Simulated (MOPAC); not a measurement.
C2H8ClSi2: geometry relaxation (part 1 of 2)

C2H8ClSi2, multiplicity 2, computed with PM6-D3, unrestricted, dispersion D3 (MOPAC 23.2.5).

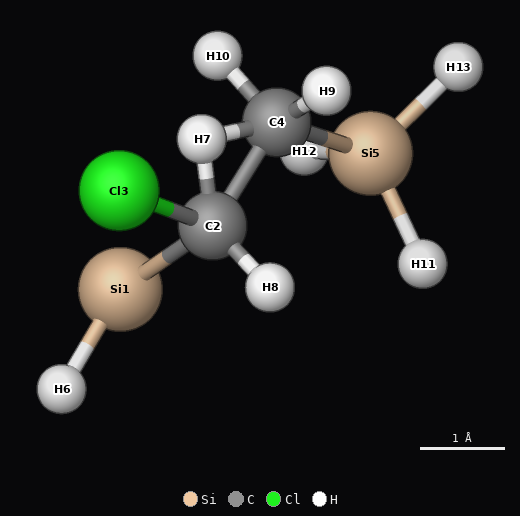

Figure 1. The input geometry (ball-and-stick view, seen at a tilt; atoms are numbered from 1 in the order of the input).

Summary:

```csv
quantity,value
outcome,converged
heat of formation,32.89 kcal/mol
basis functions,43
largest force,0.003 eV/Å
⟨S²⟩,0.840
dipole moment,3.38 D
hardware,"1 thread of Arm Neoverse N1, 16 GiB of memory available, shared host"
wall time,2.1 s
peak memory,0.075 GiB
```

Notes:

⟨S²⟩ is 0.84 against 0.75 for a pure state: the solution is spin-contaminated. MOPAC's energies along a path are heats of formation.

Input (mol.mop):
```
GNORM=0.2 CYCLES=200 PM6-D3 AUX(PRECISION=6) T=10M THREADS=1
C2H8ClSi2 optimise

Si -1.768400 1 0.579050 1 0.590320 1
C -0.068560 1 -0.121260 1 1.067840 1
Cl 0.396600 1 0.686100 1 2.646730 1
C 1.016650 1 0.103660 1 0.042430 1
Si 0.544340 1 -0.660370 1 -1.638470 1
H -2.768710 1 0.319510 1 1.619410 1
H 0.748876 1 0.546136 1 1.016249 1
H -0.126170 1 -1.180020 1 1.327480 1
H 1.957820 1 -0.318690 1 0.400910 1
H 1.185710 1 1.175010 1 -0.080350 1
H -0.106070 1 -1.954130 1 -1.421630 1
H -0.357220 1 0.241890 1 -2.356100 1
H 1.776940 1 -0.855780 1 -2.409290 1
```

Launch command:
```bash
mopac mol.mop
```

Output:
```
MOPAC v23.2.5
PM6-D3 CALCULATION RESULTS

 *  PM6-D3     - CORRECT DISPERSION USING D3 METHOD
 *  THREADS=1  - MULTI-THREADING NOT USED
 *  CYCLES=    - DO A MAXIMUM OF 200 STEPS
 *  GNORM      - EXIT WHEN GRADIENT NORM DROPS BELOW 0.200
 *  AUX        - OUTPUT AUXILIARY INFORMATION
GNORM=0.2 CYCLES=200 PM6-D3 AUX(PRECISION=6) T=10M THREADS=1
 C2H8ClSi2 optimise

   ATOM   CHEMICAL          X               Y               Z
  NUMBER   SYMBOL      (ANGSTROMS)     (ANGSTROMS)     (ANGSTROMS)

     1      Si         -1.76840000  *   0.57905000  *   0.59032000  *
     2       C         -0.06856000  *  -0.12126000  *   1.06784000  *
     3      Cl          0.39660000  *   0.68610000  *   2.64673000  *
     4       C          1.01665000  *   0.10366000  *   0.04243000  *
     5      Si          0.54434000  *  -0.66037000  *  -1.63847000  *
     6       H         -2.76871000  *   0.31951000  *   1.61941000  *
     7       H          0.74887600  *   0.54613600  *   1.01624900  *
     8       H         -0.12617000  *  -1.18002000  *   1.32748000  *
     9       H          1.95782000  *  -0.31869000  *   0.40091000  *
    10       H          1.18571000  *   1.17501000  *  -0.08035000  *
    11       H         -0.10607000  *  -1.95413000  *  -1.42163000  *
    12       H         -0.35722000  *   0.24189000  *  -2.35610000  *
    13       H          1.77694000  *  -0.85578000  *  -2.40929000  *

          CARTESIAN COORDINATES

    NO.       ATOM           X           Y           Z

     1        Si         -1.7684      0.5790      0.5903
     2         C         -0.0686     -0.1213      1.0678
     3        Cl          0.3966      0.6861      2.6467
     4         C          1.0167      0.1037      0.0424
     5        Si          0.5443     -0.6604     -1.6385
     6         H         -2.7687      0.3195      1.6194
     7         H          0.7489      0.5461      1.0162
     8         H         -0.1262     -1.1800      1.3275
     9         H          1.9578     -0.3187      0.4009
    10         H          1.1857      1.1750     -0.0803
    11         H         -0.1061     -1.9541     -1.4216
    12         H         -0.3572      0.2419     -2.3561
    13         H          1.7769     -0.8558     -2.4093

           Empirical Formula: C2 H8 Si2 Cl  =    13 atoms

      MOLECULAR POINT GROUP   :   C1

          UHF CALCULATION, NO. OF ALPHA ELECTRONS =   16
                           NO. OF BETA  ELECTRONS =   15

          Geometry optimization using EF

          DIAGONAL MATRIX USED AS START HESSIAN
```

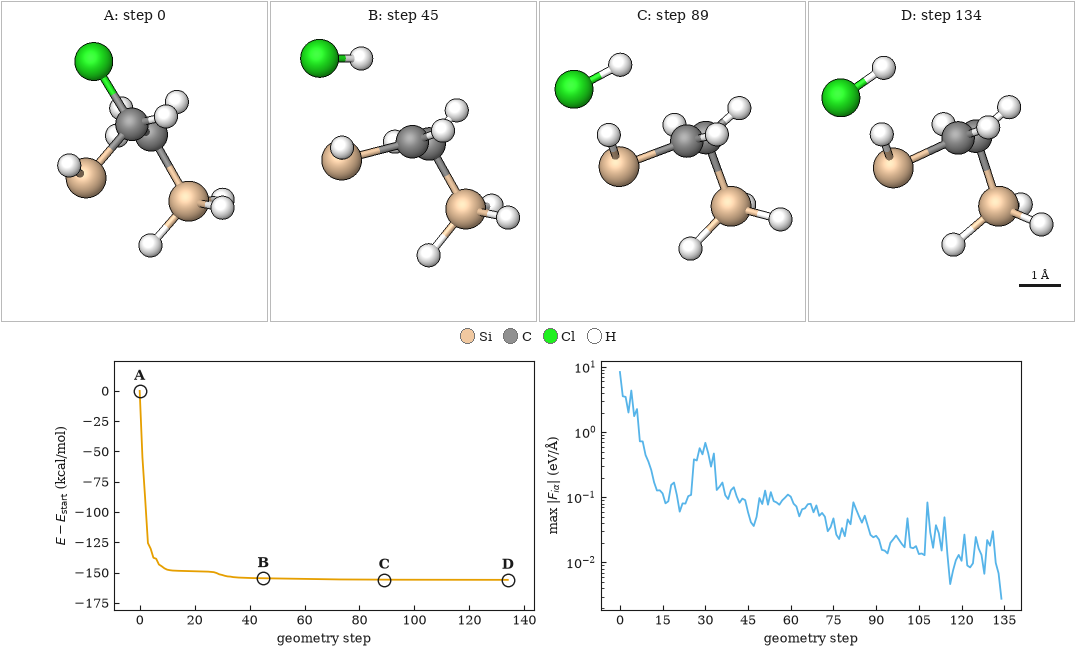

Figure 2. Frames of the relaxation (ball-and-stick view, seen at a tilt) above the curves, on which the letters mark them (steps are counted from 0).

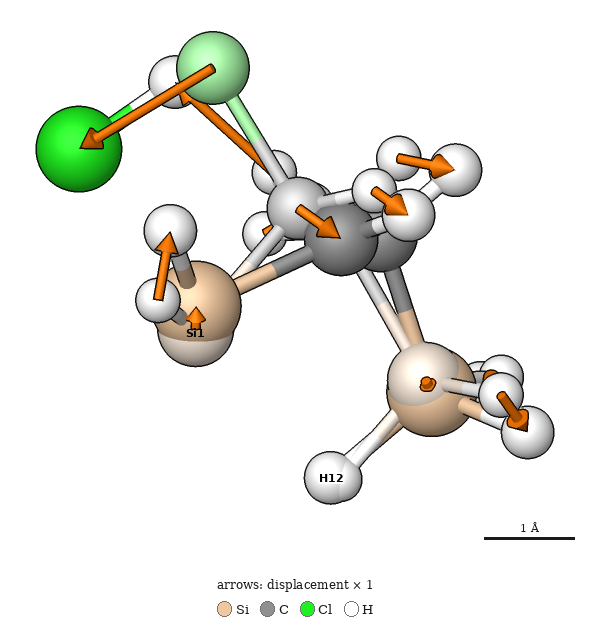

Figure 3. Start (faint) and end (solid) with the displacements as orange arrows, at true length (ball-and-stick view, seen at a tilt). The two geometries are laid on each other by the best rigid fit. Over 134 geometry steps the energy falls by 156.0 kcal/mol. The largest force component goes from 8.4 to 0.0028 eV/Å. The largest move after the best rigid fit is that of Cl3, 1.88 Å. Largest moves by element: Cl 1.88 Å, H 1.53 Å, C 0.62 Å, Si 0.27 Å. Among the contacts that change: C4–H7 1.103 → 2.911 Å, C2–H7 1.057 → 2.686 Å, C2–Cl3 1.833 → 3.203 Å, Cl3–H7 1.674 → 1.308 Å. New bonds form: Cl3–H7 (1.67 → 1.31 Å). Bonds break: C2–Cl3 (1.83 → 3.20 Å), C2–H7 (1.06 → 2.69 Å), C4–H7 (1.10 → 2.91 Å). Among the angles that change: Si1–C2–C4 114.7° → 125.3°, C2–Si1–H6 111.8° → 101.9°, Si1–C2–H8 111.7° → 117.8°. (Atoms are counted from 1 in the order of the input.)

```
 CYCLE:     1 TIME:   0.035 TIME LEFT: 10.00M  GRAD.:   422.572 HEAT:  188.8384
 CYCLE:     2 TIME:   0.016 TIME LEFT: 10.00M  GRAD.:   186.000 HEAT:  133.9286
 CYCLE:     3 TIME:   0.012 TIME LEFT: 10.00M  GRAD.:   135.126 HEAT:  99.55858
 CYCLE:     4 TIME:   0.016 TIME LEFT: 10.00M  GRAD.:    92.268 HEAT:  63.23628
 CYCLE:     5 TIME:   0.027 TIME LEFT: 10.00M  GRAD.:   147.232 HEAT:  58.57953
 CYCLE:     6 TIME:   0.016 TIME LEFT: 10.00M  GRAD.:    77.699 HEAT:  51.12924
 CYCLE:     7 TIME:   0.012 TIME LEFT: 10.00M  GRAD.:    93.149 HEAT:  50.29631
 CYCLE:     8 TIME:   0.016 TIME LEFT: 10.00M  GRAD.:    37.536 HEAT:  45.57169
 CYCLE:     9 TIME:   0.016 TIME LEFT: 10.00M  GRAD.:    38.464 HEAT:  44.10849
 CYCLE:    10 TIME:   0.016 TIME LEFT: 10.00M  GRAD.:    26.862 HEAT:  42.40142
[... 115 lines of further cycles ...]
 CYCLE:   126 TIME:   0.012 TIME LEFT:  9.97M  GRAD.:     0.949 HEAT:  32.91265
 CYCLE:   127 TIME:   0.016 TIME LEFT:  9.97M  GRAD.:     0.688 HEAT:  32.91014
 CYCLE:   128 TIME:   0.012 TIME LEFT:  9.97M  GRAD.:     0.578 HEAT:  32.91001
 CYCLE:   129 TIME:   0.012 TIME LEFT:  9.97M  GRAD.:     0.341 HEAT:  32.90946
 CYCLE:   130 TIME:   0.016 TIME LEFT:  9.97M  GRAD.:     0.788 HEAT:  32.90812
 CYCLE:   131 TIME:   0.012 TIME LEFT:  9.97M  GRAD.:     0.666 HEAT:  32.90648
 CYCLE:   132 TIME:   0.012 TIME LEFT:  9.97M  GRAD.:     1.667 HEAT:  32.89437
 CYCLE:   133 TIME:   0.016 TIME LEFT:  9.97M  GRAD.:     0.566 HEAT:  32.88981
 CYCLE:   134 TIME:   0.012 TIME LEFT:  9.97M  GRAD.:     0.356 HEAT:  32.88766
 CYCLE:   135 TIME:   0.012 TIME LEFT:  9.97M  GRAD.:     0.169 HEAT:  32.88652

     GRADIENT =  0.16933 IS LESS THAN CUTOFF =  0.20000

 -------------------------------------------------------------------------------
 GNORM=0.2 CYCLES=200 PM6-D3 AUX(PRECISION=6) T=10M THREADS=1
 C2H8ClSi2 optimise

     GEOMETRY OPTIMISED USING EIGENVECTOR FOLLOWING (EF).
     SCF FIELD WAS ACHIEVED

                              PM6-D3 CALCULATION

          FINAL HEAT OF FORMATION =         32.88657 KCAL/MOL =     137.59741 KJ/MOL

          COSMO AREA              =        168.17 SQUARE ANGSTROMS
          COSMO VOLUME            =        174.55 CUBIC ANGSTROMS

          GRADIENT NORM           =          0.16933          =       0.04696 PER ATOM
          IONIZATION POTENTIAL    =          7.269412 EV
          ALPHA SOMO LUMO (EV)    =         -7.269 -1.300
          BETA  SOMO LUMO (EV)    =         -7.365 -1.515
          NO. OF ALPHA ELECTRONS  =         16
          NO. OF BETA  ELECTRONS  =         15
          MOLECULAR WEIGHT        =        123.7092         POINT GROUP:  C1

          MOLECULAR DIMENSIONS (Angstroms)

            Atom       Atom       Distance
            H    13    H     6     6.39468
            H    11   Cl     3     4.65746
            H     9    H    12     3.65466

          SCF CALCULATIONS        =        144

          WALL-CLOCK TIME         =      1.836 SECONDS
          COMPUTATION TIME        =      1.679 SECONDS

   ATOM   CHEMICAL          X               Y               Z
  NUMBER   SYMBOL      (ANGSTROMS)     (ANGSTROMS)     (ANGSTROMS)

     1      Si         -1.56936110  *   0.42021885  *   1.05360683  *
     2       C         -0.25882768  *  -0.87114282  *   0.65374300  *
     3      Cl          0.17425850  *   1.66971045  *   2.55555199  *
     4       C          1.00743446  *  -0.60706305  *  -0.03101338  *
     5      Si          0.60377996  *  -0.36119132  *  -1.86374715  *
     6       H         -2.21242630  *  -0.16318071  *   2.31567873  *
     7       H          0.86166370  *   0.56010224  *   2.63187534  *
     8       H         -0.52778730  *  -1.92429281  *   0.77496024  *
     9       H          1.73407372  *  -1.44396396  *   0.08883776  *
    10       H          1.53076513  *   0.30749322  *   0.33480624  *
    11       H         -0.09633909  *  -1.54758673  *  -2.40783190  *
    12       H         -0.21964168  *   0.85222116  *  -2.07952161  *
    13       H          1.88372729  *  -0.19925690  *  -2.59473047  *

                             CARTESIAN COORDINATES

   1   Si       -1.569361102     0.420218854     1.053606832
   2    C       -0.258827677    -0.871142817     0.653742996
   3   Cl        0.174258495     1.669710446     2.555551987
   4    C        1.007434457    -0.607063053    -0.031013382
   5   Si        0.603779956    -0.361191317    -1.863747149
   6    H       -2.212426303    -0.163180708     2.315678728
   7    H        0.861663700     0.560102239     2.631875343
   8    H       -0.527787302    -1.924292807     0.774960244
   9    H        1.734073717    -1.443963964     0.088837764
  10    H        1.530765132     0.307493219     0.334806238
  11    H       -0.096339095    -1.547586730    -2.407831897
  12    H       -0.219641675     0.852221162    -2.079521605
  13    H        1.883727294    -0.199256901    -2.594730472

           Empirical Formula: C2 H8 Si2 Cl  =    13 atoms

      MOLECULAR POINT GROUP   :   C1

          ALPHA EIGENVALUES
 -27.55547 -26.74131 -20.79458 -18.10449 -17.19690 -16.50134 -15.01935 -13.48619
 -12.78549 -12.38653 -11.86131 -11.37080 -11.27115 -10.85072  -8.83575  -7.26941
  -1.29962   0.29166   0.53349   1.14367   1.22921   1.38157   1.52192   1.84714
   1.90077   2.63250   2.72786   2.84733   3.06535   3.94361   4.35511   4.67080
   4.79445   4.89664   4.98016   5.41677   6.32159   6.37555  85.75681  85.82999
  85.96104  86.68606  86.70306

           BETA EIGENVALUES
 -27.38357 -26.58856 -20.55498 -18.03203 -17.11865 -16.39530 -14.88935 -13.30829
 -12.57626 -12.29677 -11.40089 -11.30937 -11.24065 -10.53291  -7.36507  -1.51521
   0.10329   0.44547   0.67959   1.15258   1.32200   1.42340   1.60202   1.91508
   1.93062   2.63082   2.75630   2.87850   3.36477   4.04862   4.40970   4.68828
   4.79898   5.00984   5.20614   5.47949   6.39207   6.57507  85.78011  85.87398
  85.97382  86.73405  86.75068

              NET ATOMIC CHARGES AND DIPOLE CONTRIBUTIONS

  ATOM NO.   TYPE          CHARGE      No. of ELECS.   s-Pop       p-Pop       d-Pop
    1         Si          -0.022898        4.0229     1.72644     2.03168     0.26478
    2          C          -0.355922        4.3559     1.16016     3.19576
    3         Cl          -0.051123        7.0511     1.98699     5.06097     0.00316
    4          C          -0.577793        4.5778     1.07401     3.50378
    5         Si           0.239099        3.7609     1.21197     1.97090     0.57803
    6          H           0.014876        0.9851     0.98512
    7          H           0.239709        0.7603     0.76029
    8          H           0.146021        0.8540     0.85398
    9          H           0.182886        0.8171     0.81711
   10          H           0.176773        0.8232     0.82323
   11          H          -0.003574        1.0036     1.00357
   12          H           0.014767        0.9852     0.98523
   13          H          -0.002822        1.0028     1.00282
 DIPOLE           X         Y         Z       TOTAL
 POINT-CHG.     1.717     0.669     0.115     1.847
 HYBRID         1.082    -1.598     1.540     2.469
 SUM            2.799    -0.929     1.655     3.382

          ATOMIC ORBITAL ELECTRON POPULATIONS

     Atom    s        px        py        pz      x^2-y^2     xz        z^2       yz        xy
    1 Si   1.72644   0.51305   0.72857   0.79006   0.01786   0.07539   0.04974   0.04539   0.07641
    2  C   1.16016   1.00862   1.17061   1.01653
    3 Cl   1.98699   1.72637   1.40052   1.93408   0.00043   0.00038   0.00055   0.00044   0.00135
    4  C   1.07401   1.07678   1.16348   1.26351
    5 Si   1.21197   0.72147   0.73581   0.51362   0.08550   0.14109   0.12027   0.08012   0.15105
    6  H   0.98512
    7  H   0.76029
    8  H   0.85398
    9  H   0.81711
   10  H   0.82323
   11  H   1.00357
   12  H   0.98523
   13  H   1.00282

                    (SZ)    =    0.500000
                    (S**2)  =    0.840446

          ATOMIC ORBITAL SPIN POPULATIONS

    Atom   Total    s     px     py     pz   x^2-y^2  xz     z^2    yz     xy
         Atomic
    1 Si  0.0159  0.017 -0.076  0.193 -0.141  0.004  0.010  0.003  0.008 -0.002
    2  C  0.8953  0.021  0.181  0.045  0.648
    3 Cl  0.0402  0.001  0.009  0.014  0.016  0.000  0.000 -0.000  0.000  0.000
    4  C -0.0038 -0.004 -0.015 -0.004  0.020
    5 Si  0.0335  0.006  0.001  0.001  0.014  0.000  0.008  0.004 -0.000  0.000
    6  H  0.0167  0.017
    7  H  0.0012  0.001
    8  H -0.0264 -0.026
    9  H  0.0093  0.009
   10  H  0.0128  0.013
   11  H -0.0009 -0.001
   12  H -0.0005 -0.001
   13  H  0.0068  0.007

 *                    *
 * JOB ENDED NORMALLY *
 *                    *

 TOTAL JOB TIME:             1.84 SECONDS

 == MOPAC DONE ==
```

Trajectory as extended XYZ (Å, eV, eV/Å), 17 of the 135 frames kept, from step=0 to step=134:
```
13
Properties=species:S:1:pos:R:3:forces:R:3 step=0 energy=8.18881
Si   -1.7684    0.5790    0.5903   -0.2121   0.7373  -0.8348
C    -0.0686   -0.1213    1.0678   -8.0587  -6.4025  -1.8278
Cl    0.3966    0.6861    2.6467    0.4407   2.2773   5.5693
C     1.0167    0.1037    0.0424    3.1989  -2.9312  -8.3688
Si    0.5443   -0.6604   -1.6385   -0.1376  -0.0299  -0.0345
H    -2.7687    0.3195    1.6194   -0.5797  -0.4146   0.7748
H     0.7489    0.5461    1.0162    3.4812   6.6588   5.8640
H    -0.1262   -1.1800    1.3275   -0.1003  -0.8285   0.4982
H     1.9578   -0.3187    0.4009    1.1962  -0.6483  -0.1151
H     1.1857    1.1750   -0.0804    0.8008   1.6501  -1.2714
H    -0.1061   -1.9541   -1.4216   -0.0885  -0.2467   0.0301
H    -0.3572    0.2419   -2.3561   -0.1364   0.1717  -0.2000
H     1.7769   -0.8558   -2.4093    0.1955   0.0066  -0.0840
```
